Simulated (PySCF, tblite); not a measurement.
# C₃H₇GeN₃: infrared bands, NMR shifts, spin-spin couplings, electronic excitations and core binding energies in gas and solvents, part 2 of 3

tblite 0.8.0 and PySCF 2.14.0. Atoms count from 0. The steps go on from the part before.

## Step 6: Spin-spin couplings: B3LYP/pcSseg-1+pcJ-1

The job: settings as JSON, then the geometry in Å.

```
{"job": {"kind": "j", "xc": "B3LYP", "basis": "pcJ-1"}, "charge": 0, "multiplicity": 1}
C      3.220633    -0.011297     0.958739
C      1.801891    -0.375056     0.691906
C      0.638893     0.352123     0.843542
N     -0.349038    -0.484672     0.432835
Ge    -2.216923    -0.271475     0.376638
N      0.175059    -1.660191     0.055036
N      1.451989    -1.598134     0.206816
H      3.567045     0.798362     0.297801
H      3.852130    -0.891839     0.779486
H      3.371390     0.318231     1.997815
H      0.448166     1.363541     1.194085
H     -2.720505    -1.392968    -0.526345
H     -2.466417     1.129576    -0.196694
H     -2.739941    -0.375902     1.814882
```

Level: B3LYP/pcJ-1 Ge:pcSseg-1 indirect spin-spin coupling, non-relativistic, gas phase.

Output:

```text
coarse grid: 55624 points
cycle   1  E = -2359.5091453368  dE =  3.580e-01  |g| = 9.928e-01  |ddm| = 3.518e+00
cycle   2  E = -2359.4299578929  dE =  7.919e-02  |g| = 1.136e+00  |ddm| = 1.328e+00
cycle   3  E = -2359.5704609172  dE = -1.405e-01  |g| = 3.415e-01  |ddm| = 1.006e+00
cycle   4  E = -2359.5937898080  dE = -2.333e-02  |g| = 1.057e-01  |ddm| = 3.135e-01
cycle   5  E = -2359.5956931691  dE = -1.903e-03  |g| = 1.300e-02  |ddm| = 7.794e-02
cycle   6  E = -2359.5957126305  dE = -1.946e-05  |g| = 7.752e-03  |ddm| = 1.256e-02
cycle   7  E = -2359.5957238029  dE = -1.117e-05  |g| = 1.572e-03  |ddm| = 5.396e-03
cycle   8  E = -2359.5957240955  dE = -2.927e-07  |g| = 9.358e-04  |ddm| = 1.694e-03
final grid: 117248 points
cycle   9  E = -2359.5957296618  dE =  6.276e-07  |g| = 1.924e-03  |ddm| = 2.552e-03
cycle  10  E = -2359.5957265352  dE =  3.127e-06  |g| = 4.158e-03  |ddm| = 4.958e-03
cycle  11  E = -2359.5957305140  dE = -3.979e-06  |g| = 2.293e-04  |ddm| = 3.365e-03
cycle  12  E = -2359.5957305248  dE = -1.089e-08  |g| = 2.181e-05  |ddm| = 1.586e-04
cycle  13  E = -2359.5957305249  dE = -8.731e-11  |g| = 8.180e-06  |ddm| = 1.997e-05
converged SCF energy = -2359.5957305249

Indirect spin-spin couplings (Hz)
  i      j    bonds     total        FC       PSO       DSO        SD
  0 C    1 C    1     61.175    61.945    -1.025     0.255         -
  0 C    2 C    2      9.134     9.387    -0.244    -0.009         -
  0 C    3 N    3     -0.676    -0.686    -0.008     0.022    -0.003
  0 C    5 N    3     -1.488    -1.554     0.052     0.039    -0.025
  0 C    6 N    2     -9.238    -9.421     0.199    -0.001    -0.015
  0 C    7 H    1    133.630   131.775     1.219     0.636         -
  0 C    8 H    1    136.437   134.775     1.016     0.646         -
  0 C    9 H    1    133.431   131.571     1.224     0.636         -
  0 C   10 H    3      0.464     0.461     0.089    -0.087         -
  0 C   11 H    5      0.285     0.375     0.179    -0.270         -
  1 C    2 C    1     72.317    79.088    -7.107     0.336         -
  1 C    3 N    2     -9.839    -9.403    -0.128    -0.038    -0.269
  1 C    5 N    2      3.582     2.727     0.527     0.006     0.322
  1 C    6 N    1      7.541     2.744     5.457    -0.121    -0.539
  1 C    7 H    2     -5.779    -5.791    -0.001     0.012         -
  1 C    8 H    2     -7.759    -7.654    -0.143     0.037         -
  1 C    9 H    2     -5.202    -5.187    -0.026     0.010         -
  1 C   10 H    2     11.410    12.310    -0.610    -0.289         -
  1 C   11 H    4      0.765     0.972     0.166    -0.373         -
  1 C   12 H    4     -0.313    -0.218     0.160    -0.255         -
  2 C    3 N    1    -10.457   -14.090     4.005    -0.163    -0.209
  2 C    5 N    2     -0.164    -0.338     1.354     0.005    -1.185
  2 C    6 N    2      0.800     0.030     0.234    -0.001     0.537
  2 C    7 H    3      2.173     2.275    -0.097    -0.006         -
  2 C    8 H    3      8.434     8.388     0.429    -0.384         -
  2 C    9 H    3      2.256     2.378    -0.153     0.030         -
  2 C   10 H    1    197.972   196.701     0.096     1.175         -
  2 C   11 H    3      3.504     3.890     0.271    -0.658         -
  2 C   12 H    3     -0.304    -0.226    -0.084     0.006         -
  2 C   13 H    3     -0.163    -0.002     0.031    -0.192         -
  3 N    5 N    1    -19.149   -15.511    -3.747     0.067     0.043
  3 N    6 N    2     -0.912     0.159    -1.273     0.004     0.199
  3 N    7 H    4      0.158     0.154    -0.071     0.068     0.008
  3 N    9 H    4      0.168     0.168    -0.073     0.068     0.005
  3 N   10 H    2     -8.153    -8.601     0.474    -0.007    -0.019
  3 N   11 H    2     -3.528    -3.721     0.057     0.138    -0.001
  3 N   12 H    2     -6.245    -6.435     0.049     0.135     0.006
  3 N   13 H    2     -4.905    -5.100     0.026     0.157     0.012
  5 N    6 N    1    -19.027   -14.225    -5.232     0.042     0.388
  5 N    7 H    4      0.300     0.261    -0.112     0.136     0.015
  5 N    9 H    4      0.280     0.240    -0.117     0.141     0.016
  5 N   10 H    3     -0.666    -0.930     0.057     0.246    -0.039
  5 N   11 H    3     -1.354    -1.385     0.158    -0.127     0.001
  5 N   12 H    3     -2.886    -3.113    -0.021     0.250    -0.003
  5 N   13 H    3     -0.685    -0.849     0.007     0.153     0.004
  6 N    7 H    3     -1.652    -1.760     0.011     0.098    -0.001
  6 N    8 H    3     -2.256    -2.506     0.350    -0.113     0.014
  6 N    9 H    3     -2.392    -2.500    -0.009     0.115     0.001
  6 N   10 H    3     -1.355    -1.568    -0.081     0.239     0.055
  7 H    8 H    2    -15.463   -15.560     2.587    -2.490         -
  7 H    9 H    2    -17.072   -17.224     2.639    -2.486         -
  7 H   10 H    4     -1.498    -1.552     0.061    -0.006         -
  7 H   11 H    6     -0.400    -0.064     0.580    -0.916         -
  8 H    9 H    2    -14.923   -15.014     2.608    -2.517         -
  8 H   10 H    4     -0.248    -0.272     1.594    -1.570         -
  8 H   11 H    6     -0.154     0.073     0.604    -0.830         -
  8 H   12 H    6     -0.230    -0.015     0.662    -0.876         -
  8 H   13 H    6     -0.190     0.020     0.599    -0.809         -
  9 H   10 H    4     -1.248    -1.314    -0.109     0.175         -
  9 H   11 H    6     -0.444    -0.042     0.660    -1.062         -
 10 H   11 H    4     -1.238     0.418     1.104    -2.760         -
 10 H   12 H    4      0.427    -0.000    -0.584     1.011         -
 10 H   13 H    4     -0.402    -0.162     0.006    -0.245         -
 11 H   12 H    2     16.553    20.383     1.225    -5.055         -
 11 H   13 H    2     20.368    24.160     1.225    -5.017         -
 12 H   13 H    2     22.535    25.995     1.144    -4.604         -
```

It took 2.7 min on 1 thread of Arm Neoverse V1, shared host; peak memory 1.1 GiB.

A choice of the couplings up to four bonds, sorted by the number of bonds, with means over like pairs; isotopes 13C, 1H, 15N:

```tsv
pair	bonds	J (Hz)	Fermi contact (Hz)	dihedral (°)
C2–H10	1	198.0	196.7	–
C0–H7	1	134.5	132.7	–
C1–C2	1	72.3	79.1	–
C0–C1	1	61.2	61.9	–
N3–N5	1	-19.1	-15.5	–
N5–N6	1	-19.0	-14.2	–
C2–N3	1	-10.5	-14.1	–
C1–N6	1	7.5	2.7	–
H11–H12	2	19.8	23.5	–
H7–H8	2	-15.8	-15.9	–
C1–H10	2	11.4	12.3	–
C1–N3	2	-9.8	-9.4	–
C0–N6	2	-9.2	-9.4	–
C0–C2	2	9.1	9.4	–
N3–H10	2	-8.2	-8.6	–
C1–H7	2	-6.2	-6.2	–
N3–H11	2	-4.9	-5.1	–
C2–H7	3	4.3	4.3	–
N6–H7	3	-2.1	-2.3	–
N5–H11	3	-1.6	-1.8	–
C0–N5	3	-1.5	-1.6	-180
N6–H10	3	-1.4	-1.6	-180
C2–H11	3	1.0	1.2	–
```

The spin-dipole term was solved for some atoms only; pairs without it lack that part.

The response was solved for the nuclei of C, H, N alone, so couplings that need other nuclei can be missing.

Quadrupole couplings from the field gradients of the same density:

```tsv
atom	isotope	eQq/h (MHz)	η
Ge4	73Ge	-77.0	0.14
N6	14N	-5.112	0.08
N5	14N	-4.856	0.66
N3	14N	2.201	0.97
```

Shifts (PBE0/pcSseg-1, unscaled) and these couplings together give the proton spectrum at 500 MHz below.

¹H NMR δ 7.39 (q, J = 1.0 Hz, 1H), 5.36 (s, 3H), 2.49 (d, J = 1.0 Hz, 3H).

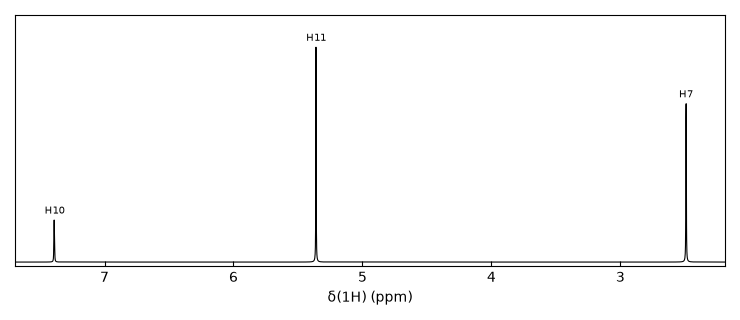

Simulated proton spectrum at 500 MHz, by exact diagonalisation of each spin system; lines 1.2 Hz wide, exchangeable protons uncoupled.

## Step 7: Ultraviolet spectrum: CAM-B3LYP/def2-SVPD

Same as in step 6 but for these lines:

```diff
@@ -1,2 +1,2 @@
-{"job": {"kind": "j", "xc": "B3LYP", "basis": "pcJ-1"}, "charge": 0, "multiplicity": 1}
+{"job": {"kind": "uv", "xc": "CAM-B3LYP", "basis": "def2-SVPD", "ip": true, "dynamic": false}, "charge": 0, "multiplicity": 1}
 C      3.220633    -0.011297     0.958739
```

Level: TDDFT CAM-B3LYP/def2-SVPD, vertical, gas phase, core orbitals frozen in the response.

Output:

```text
coarse grid: 55624 points
cycle   1  E = -2359.2267155751  dE =  5.566e-01  |g| = 5.412e-01  |ddm| = 5.904e+00
cycle   2  E = -2359.2235848085  dE =  3.131e-03  |g| = 5.991e-01  |ddm| = 2.034e+00
cycle   3  E = -2359.2786721121  dE = -5.509e-02  |g| = 1.281e-01  |ddm| = 1.119e+00
cycle   4  E = -2359.2817200972  dE = -3.048e-03  |g| = 5.295e-02  |ddm| = 2.788e-01
cycle   5  E = -2359.2822155669  dE = -4.955e-04  |g| = 5.741e-03  |ddm| = 9.700e-02
cycle   6  E = -2359.2822253484  dE = -9.781e-06  |g| = 2.414e-03  |ddm| = 1.980e-02
final grid: 117248 points
cycle   7  E = -2359.2822211902  dE =  4.030e-07  |g| = 3.125e-03  |ddm| = 9.834e-03
cycle   8  E = -2359.2822189636  dE =  2.227e-06  |g| = 4.439e-03  |ddm| = 1.257e-02
cycle   9  E = -2359.2822234775  dE = -4.514e-06  |g| = 4.092e-04  |ddm| = 7.364e-03
cycle  10  E = -2359.2822235144  dE = -3.688e-08  |g| = 7.546e-05  |ddm| = 7.019e-04
cycle  11  E = -2359.2822235176  dE = -3.231e-09  |g| = 5.662e-05  |ddm| = 3.837e-04
cycle  12  E = -2359.2822235188  dE = -1.148e-09  |g| = 1.382e-05  |ddm| = 1.345e-04
cycle  13  E = -2359.2822235188  dE = -4.366e-11  |g| = 3.466e-06  |ddm| = 2.610e-05
converged SCF energy = -2359.2822235188

Static polarisability (au): isotropic 85.103, principal 63.077 81.699 110.532

Singlet excitations
state   eV       nm        f      main configurations
  1   5.7001    217.5   0.00553   H-1->L+2 0.81, H-1->L+5 0.09
  2   6.3103    196.5   0.08462   H->L+2 0.74, H->L+1 0.11
  3   6.5153    190.3   0.00512   H->L+1 0.77, H->L 0.08
  4   6.9305    178.9   0.00429   H->L 0.77
  5   7.1087    174.4   0.00207   H-2->L+2 0.42, H->L+3 0.15, H->L+7 0.14
  6   7.1812    172.7   0.00192   H-1->L+7 0.33, H-1->L+5 0.19, H-1->L+3 0.13
  7   7.2103    172.0   0.02890   H-1->L+1 0.81
  8   7.3046    169.7   0.00402   H-3->L+2 0.61
  9   7.3647    168.3   0.00072   H->L+4 0.56, H->L+3 0.22, H->L 0.09
 10   7.4301    166.9   0.03302   H-2->L+1 0.47, H-1->L 0.16, H->L+3 0.16

Triplet excitations (Tamm-Dancoff, eV): 4.3942 4.7748 5.5008 5.8847
Vertical ionisation energy (delta-SCF) = 9.1796 eV
```

It took 3.2 min on 1 thread of Arm Neoverse V1, shared host; peak memory 1 GiB.

Frontier orbitals and where they lie:

```tsv
orbital	eV	atoms
HOMO−3	-10.66	N5 44 %, N6 28 %, N3 7 %
HOMO−2	-9.71	N6 31 %, N3 28 %, N5 12 %
HOMO−1	-8.91	N6 49 %, N5 26 %, C1 10 %
HOMO	-8.46	C1 26 %, C2 23 %, N5 20 %
LUMO	0.70	Ge4 56 %, H13 12 %, H12 10 %
LUMO+1	0.72	Ge4 45 %, H12 12 %, H13 11 %
LUMO+2	0.95	N5 21 %, N3 17 %, C2 17 %
```

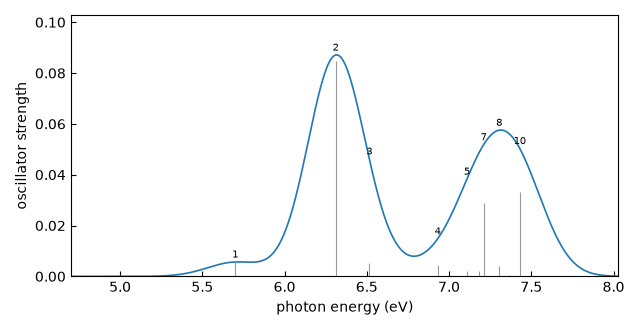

Absorption spectrum from the 10 singlet states computed; above the last one it falls off for lack of states. Lines are broadened to a width of 0.40 eV (Gaussian).

Ground-state properties from the same run:

```tsv
property	computed
dipole moment (D)	4.49
polarisability (Å³)	12.61
HOMO–LUMO gap (eV)	9.16
−ε(HOMO) (eV)	8.46
```

## Step 8: NMR shieldings: B3LYP/pcSseg-1

Same as in step 7 but for these lines:

```diff
@@ -1,2 +1,2 @@
-{"job": {"kind": "uv", "xc": "CAM-B3LYP", "basis": "def2-SVPD", "ip": true, "dynamic": false}, "charge": 0, "multiplicity": 1}
+{"job": {"kind": "nmr", "xc": "B3LYP", "basis": "pcSseg-1", "pop": false}, "charge": 0, "multiplicity": 1}
 C      3.220633    -0.011297     0.958739
```

With the program's defaults for keys left out, this is: GIAO B3LYP/pcSseg-1 NMR shielding, non-relativistic, gas phase.

Output:

```text
coarse grid: 55624 points
cycle   1  E = -2359.4744910823  dE =  3.916e-01  |g| = 9.843e-01  |ddm| = 3.703e+00
cycle   2  E = -2359.3957150792  dE =  7.878e-02  |g| = 1.130e+00  |ddm| = 1.387e+00
cycle   3  E = -2359.5357192590  dE = -1.400e-01  |g| = 3.354e-01  |ddm| = 1.046e+00
cycle   4  E = -2359.5588081862  dE = -2.309e-02  |g| = 9.797e-02  |ddm| = 3.181e-01
cycle   5  E = -2359.5604444188  dE = -1.636e-03  |g| = 1.254e-02  |ddm| = 7.625e-02
cycle   6  E = -2359.5604634328  dE = -1.901e-05  |g| = 7.484e-03  |ddm| = 1.274e-02
cycle   7  E = -2359.5604740770  dE = -1.064e-05  |g| = 1.504e-03  |ddm| = 5.416e-03
cycle   8  E = -2359.5604743608  dE = -2.838e-07  |g| = 8.727e-04  |ddm| = 1.678e-03
final grid: 117248 points
cycle   9  E = -2359.5604853755  dE =  5.545e-07  |g| = 1.793e-03  |ddm| = 2.528e-03
cycle  10  E = -2359.5604826137  dE =  2.762e-06  |g| = 3.874e-03  |ddm| = 4.900e-03
cycle  11  E = -2359.5604861296  dE = -3.516e-06  |g| = 2.103e-04  |ddm| = 3.320e-03
cycle  12  E = -2359.5604861390  dE = -9.354e-09  |g| = 2.013e-05  |ddm| = 1.539e-04
cycle  13  E = -2359.5604861391  dE = -7.185e-11  |g| = 7.571e-06  |ddm| = 1.940e-05
converged SCF energy = -2359.5604861391

GIAO shielding tensors (ppm)
atom      isotropic    diamagn.    paramagn.     s11        s22        s33       span
  0 C      166.726     244.509     -77.783    156.024    159.359    184.795     28.771
  1 C       30.872     260.487    -229.615    -44.397     23.962    113.053    157.450
  2 C       49.340     253.245    -203.905    -36.663     49.286    135.397    172.059
  3 N       -2.781     332.670    -335.451   -155.742     32.561    114.839    270.581
  4 Ge    1454.954    2755.360   -1300.405   1366.541   1417.518   1580.804    214.262
  5 N     -157.547     320.952    -478.499   -406.837   -162.348     96.544    503.382
  6 N     -147.276     331.233    -478.509   -375.211   -208.275    141.658    516.870
  7 H       29.040      28.090       0.950     24.703     27.300     35.116     10.413
  8 H       28.582      26.274       2.308     23.967     27.651     34.130     10.162
  9 H       29.068      26.718       2.350     24.532     27.670     35.001     10.469
 10 H       24.092      33.750      -9.658     21.534     22.258     28.485      6.951
 11 H       25.870      28.107      -2.237     19.099     22.071     36.440     17.341
 12 H       26.158      28.881      -2.722     19.502     22.451     36.522     17.021
 13 H       26.171      28.013      -1.842     20.092     21.716     36.706     16.613
```

Wall time 25 s (1 thread of Arm Neoverse V1, shared host); peak memory 0.83 GiB.

In short: δ C1 148.4, C2 129.9, C0 12.5, N5 421.1, H10 7.29, H11 5.32 ppm (means over like atoms).

[end of part 2 of 3]
